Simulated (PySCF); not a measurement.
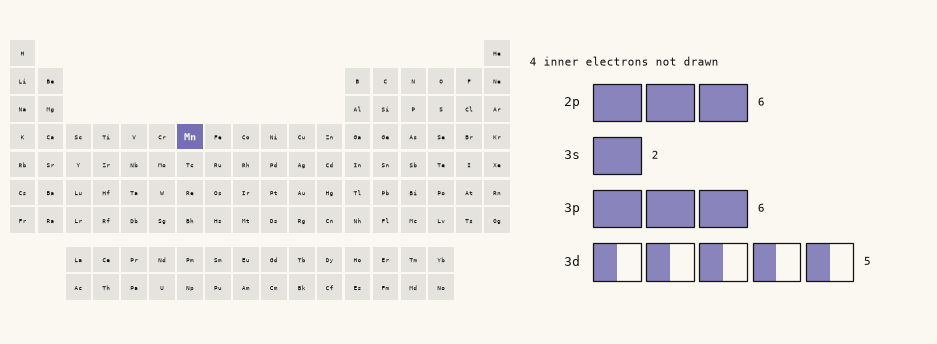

Left, the place of manganese in the periodic table; right, the outer shells of the nominal configuration: a box for each of the 2l + 1 orbitals, shaded by the share of the shell that is filled, with the electron count at the right.

**Atomic calculation for Mn²⁺**

System: Mn²⁺, configuration 1s2 2s2 2p6 3s2 3p6 3d5, multiplicity 6.
Method: unrestricted HF, cc-pVTZ, non-relativistic, point nucleus (PySCF).

**Input file**
```python
from pyscf import gto, scf, dft, mp, cc
import basis_set_exchange as bse
mol = gto.M(atom="Mn 0 0 0", charge=2, spin=5, symmetry="D2h",
            basis=gto.basis.parse(bse.get_basis("cc-pVTZ", elements=["Mn"], fmt="nwchem", header=False)))
mf = scf.UHF(mol)
mf.irrep_nelec = {'Ag': (5, 3), 'B1g': (1, 0), 'B2g': (1, 0), 'B3g': (1, 0), 'B1u': (2, 2), 'B2u': (2, 2), 'B3u': (2, 2)}
mf.kernel()
```

The script is an equivalent of what the driver set up; the driver computed the properties (radii, ⟨L²⟩, response) afterwards. It also set what the script leaves out: max_cycle = 50, level_shift = 0.5, guess = sap. It held the occupations shell by shell, which the script's counts by irreducible representation don't always enforce.

Hardware: 1 thread of Arm Neoverse V1, 95 GiB of memory available, shared host.

The run was one of a batch that the task file lists, launched with:
```bash
OMP_NUM_THREADS=1 python <driver script> TASK.json OUT
```

**Output (extracts)**
```
damping factor = 0
level_shift factor = 0.5
DIIS = <class 'pyscf.scf.diis.CDIIS'>
diis_start_cycle = 1
diis_space = 10
diis_damp = 0
SCF conv_tol = 1e-09
SCF conv_tol_grad = None
number electrons alpha = 14  beta = 9
irrep_nelec {'Ag': (5, 3), 'B1g': (1, 0), 'B2g': (1, 0), 'B3g': (1, 0), 'Au': (0, 0), 'B1u': (2, 2), 'B2u': (2, 2), 'B3u': (2, 2)}
alpha HOMO (B1g) = -0.917375838777747  LUMO (Ag) = -0.48302985825119

WARN: HOMO -0.917375838777747 >= LUMO -2.15250005286118

cycle= 1 E= -1148.95990305518  delta_E= -1.69  |g|= 0.948  |ddm|= 5.16
alpha HOMO (Ag) = -1.10380811936243  LUMO (Ag) = -0.017191377646486
  HOMO = -1.10380811936  LUMO = -0.0171913776465  gap/eV = 29.56835
cycle= 2 E= -1149.0946903461  delta_E= -0.135  |g|= 0.308  |ddm|= 6.87
alpha HOMO (B1g) = -1.28819150842432  LUMO (Ag) = -0.0376389278767109
  HOMO = -1.28819150842  LUMO = -0.0376389278767  gap/eV = 34.02927
cycle= 3 E= -1149.10877516643  delta_E= -0.0141  |g|= 0.0357  |ddm|= 1.74
alpha HOMO (Ag) = -1.29152955632832  LUMO (Ag) = -0.0374637011431824
  HOMO = -1.29152955633  LUMO = -0.0374637011432  gap/eV = 34.12487
cycle= 4 E= -1149.10918106649  delta_E= -0.000406  |g|= 0.0079  |ddm|= 0.119
alpha HOMO (Ag) = -1.28851644779695  LUMO (Ag) = -0.0363985560092379
  HOMO = -1.2885164478  LUMO = -0.0363985560092  gap/eV = 34.07186
cycle= 5 E= -1149.10922411954  delta_E= -4.31e-05  |g|= 0.00259  |ddm|= 0.0359
alpha HOMO (Ag) = -1.28821388461185  LUMO (Ag) = -0.0361452624103276
  HOMO = -1.28821388461  LUMO = -0.0361452624103  gap/eV = 34.07052
cycle= 6 E= -1149.10922988359  delta_E= -5.76e-06  |g|= 0.000846  |ddm|= 0.00988
alpha HOMO (Ag) = -1.28830617889657  LUMO (Ag) = -0.0361367690304686
  HOMO = -1.2883061789  LUMO = -0.0361367690305  gap/eV = 34.07327
cycle= 7 E= -1149.10923053159  delta_E= -6.48e-07  |g|= 0.000294  |ddm|= 0.000939
alpha HOMO (Ag) = -1.28831158193748  LUMO (Ag) = -0.0361316300345278
  HOMO = -1.28831158194  LUMO = -0.0361316300345  gap/eV = 34.07355
cycle= 8 E= -1149.10923061061  delta_E= -7.9e-08  |g|= 9.43e-05  |ddm|= 0.00064
alpha HOMO (Ag) = -1.28831124252659  LUMO (Ag) = -0.0361308595877095
  HOMO = -1.28831124253  LUMO = -0.0361308595877  gap/eV = 34.07356
cycle= 9 E= -1149.10923061883  delta_E= -8.22e-09  |g|= 3.18e-05  |ddm|= 0.000187
alpha HOMO (Ag) = -1.28831334500126  LUMO (Ag) = -0.0361314177498562
  HOMO = -1.288313345  LUMO = -0.0361314177499  gap/eV = 34.07361
cycle= 10 E= -1149.10923061977  delta_E= -9.39e-10  |g|= 1.06e-05  |ddm|= 4.07e-05
converged SCF energy = -1149.10923061977  <S^2> = 8.7506945  2S+1 = 6.0002315
```

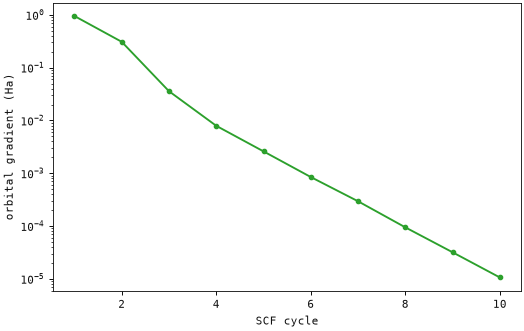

Convergence: orbital gradient against the SCF cycle. The residual falls at every step. It goes from 0.95 to 1.1×10⁻⁵ in 10 steps.

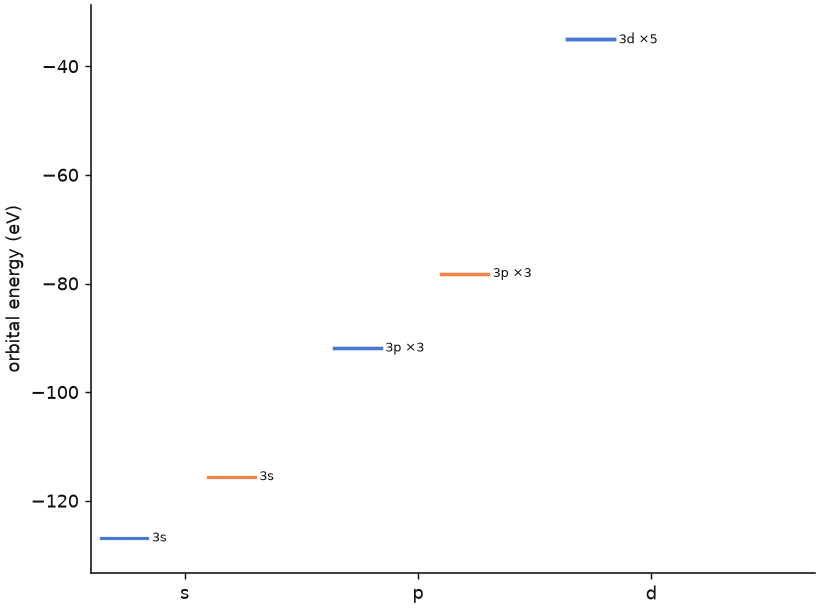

Orbital energies of the mean field, from the top down to −126.9 eV, by angular momentum, α spin at the left of each column and β at the right; ×n counts the orbitals under one label. The highest filled orbital is 3d α at −35.1 eV, the lowest empty one s α at −0.983 eV.

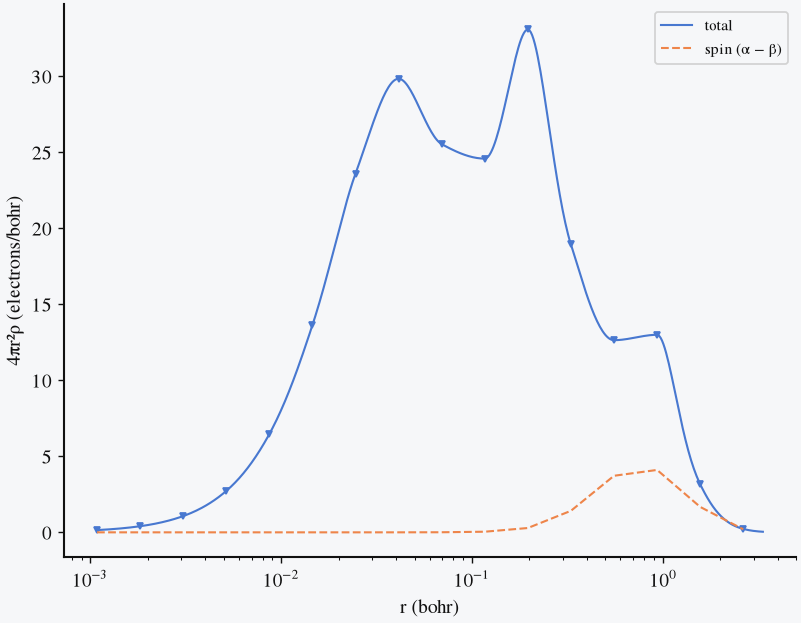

Spherically averaged radial density 4πr²ρ of the mean field and its spin part; markers are the stored points, which are sparse, and the line is a monotone interpolation between them. The largest stored value is 33.1 electrons/bohr at r = 0.20 bohr. Root-mean-square radii of the shells: 1s 0.0713, 2p 0.274, 2s 0.305, 3s 0.925, 3p 0.989, 3d 1.24 bohr.

**Key numbers**

- outcome: converged
- total energy: −1149.1092 hartree
- kinetic energy: 1149.1269 hartree
- −E/T (1 by the virial theorem at the basis-set limit): 1.0000
- ⟨S²⟩: 8.751
- SCF iterations: 10
- wall time: 0.69 s

**Notes**

Limits: level shift left on, which raises the virtual orbital energies.
